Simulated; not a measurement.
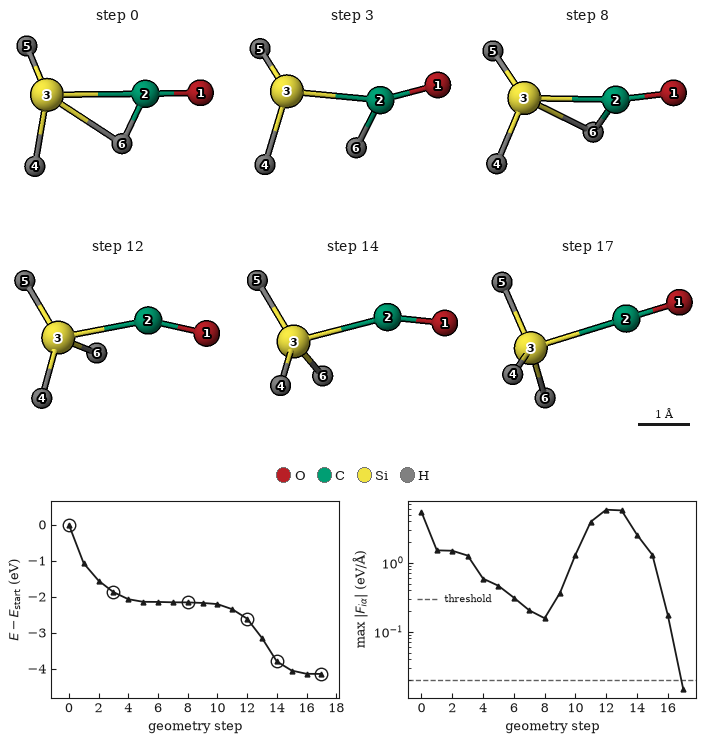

Frames of a relaxation of CH$_{3}$OSi (charge +1), marked on the history of the run. The picture is a ball-and-stick view, seen at a tilt.

The run was meant to prepare an end point of a later path (hydrogen shift) calculation, from a guessed geometry; whether the relaxed structure still is that end point isn't judged here.

Computed with an electronic-structure code, RKS B3LYP/def2-SVP.

Input file:
```yaml
crystal:
  periodic: [false, false, false]
  atoms:
    - { symbol: O, position_ang: [1.00644, -1.87197, 0.97947] }
    - { symbol: C, position_ang: [0.52654, -0.99021, 0.51333] }
    - { symbol: Si, position_ang: [-0.32064, 0.59701, -0.31209] }
    - { symbol: H, position_ang: [-1.44413, -0.0812, -0.94976] }
    - { symbol: H, position_ang: [0.80393, 1.0041, -1.14797] }
    - { symbol: H, position_ang: [-0.4479, -1.16215, 0.05616] }
total_charge: 1
basis:
  gaussian: { orbitals: def2-SVP }
hamiltonian:
  xc: b3lyp
relax:
  f_tol: 0.02
  max_steps: 50
```

Launched with:
```bash
dft run input.yaml --threads 1 --pin off --max-ram 2048MiB --backend cpu --events-out ev --progress --plain --runs-dir out
```

What happens along the run?

Answer. After 17 geometry steps the energy has fallen by 4.144 eV. The largest force component goes from 5.5 to 0.015 eV/Å. H6 moves most after the best rigid fit: 1.65 Å. Largest moves by element: H 1.65 Å, Si 0.77 Å, O 0.75 Å, C 0.31 Å. Among the contacts that change: C2–H6 1.090 → 2.675 Å, Si3–H6 1.802 → 1.478 Å, C2–Si3 1.979 → 2.016 Å, Si3–H4 1.459 → 1.478 Å. Bonds break: C2–H6 (1.09 → 2.68 Å). Among the angles between lasting bonds that change: C2–Si3–H6 33.1° → 98.8°, H4–Si3–H6 65.2° → 117.7°. The run took 17 s on 1 thread of Intel(R) Xeon(R) 6975P-C (Granite Rapids), with other jobs on the host, peak memory 0.14 GiB. From step 0 to 3: H6 moves most (0.58 Å), energy −1.872 eV. From step 3 to 8: H6 moves most (0.43 Å), energy −0.286 eV. From step 8 to 12: H6 moves most (0.51 Å), energy −0.451 eV. From step 12 to 14: H6 moves most (0.39 Å), energy −1.187 eV. From step 14 to 17: H6 moves most (0.39 Å), energy −0.348 eV.
